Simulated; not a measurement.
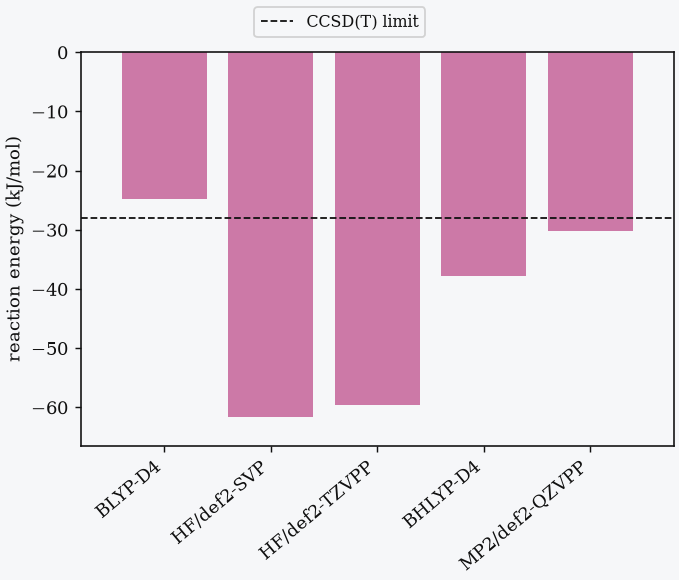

Electronic reaction energy of ZnBSiH₄F ([F][Zn][BH][SiH3]) + H₂ ([H][H]) → ZnBH₂F ([BH2][Zn][F]) + SiH₄ ([SiH4]) (SMILES in brackets) at several levels (functionals in def2-TZVPP unless a basis is named), isolated molecules at PBE0-D4 triple-zeta geometries, minima by their frequencies, no zero-point or thermal terms. The line is frozen-core CCSD(T) at the basis limit (MP2 extrapolated from triple and quadruple zeta, plus CCSD(T) less MP2 in a smaller set). Choice of cores on heavy atoms: Zn/Cu 3s3p. The distance of HF/def2-SVP and MP2/def2-QZVPP to the limit includes basis error.

Q: What do zero-point energy and temperature add?

A: Zero-point change 10.9 kJ/mol; at 298.15 K and 1 bar the CCSD(T) limit plus thermal terms gives an enthalpy of reaction of −21.3 and a free energy of −21.7 kJ/mol (harmonic PBE0-D4 modes, ideal gas).

Q: What range do the values span, the line included?

A: From −61.6 kJ/mol (HF/def2-SVP) to −24.9 kJ/mol (BLYP-D4).

Caveats: no scalar relativity up to krypton; one conformer of each flexible molecule.
